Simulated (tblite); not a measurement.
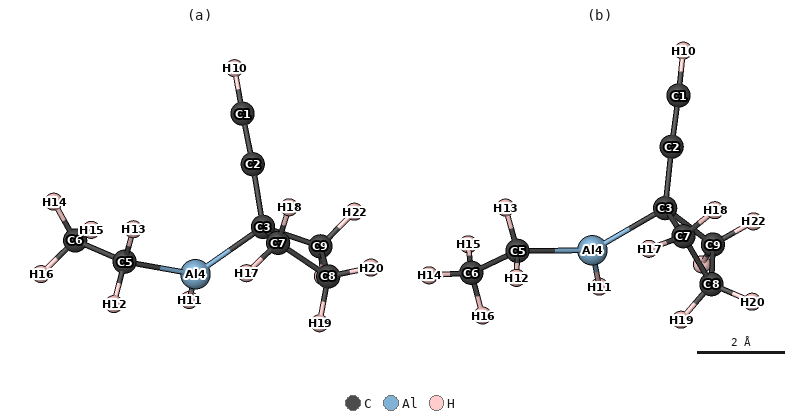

The structure of C₈H₁₃Al before (left) and after (right) a relaxation, at one scale.

The picture is a ball-and-stick view, seen face on.

All numbers below come from tblite, GFN2-xTB geometry optimisation, gas phase. 

Describe what moved and what it gained.

The energy falls by 0.796 eV in 205 geometry steps. The largest move after the best rigid fit is that of an H atom, 1.81 Å. Largest moves by element: H 1.81 Å, C 0.95 Å, Al 0.58 Å. Among the contacts that change: C–C 1.491 → 1.554 Å, Al–H 1.601 → 1.553 Å, C–C 1.516 → 1.557 Å, C–H 1.132 → 1.091 Å. Bond angles that change, for instance: Al–C–C 116.5° → 102.3°, C–Al–C 114.5° → 126.5°, C–C–Al 113.8° → 123.7°. Among other motions, torsion angles change about C–C by about 55°, Al–C by about 30°. The run took 3.4 s on 1 thread of Arm Neoverse N1, on a shared host.
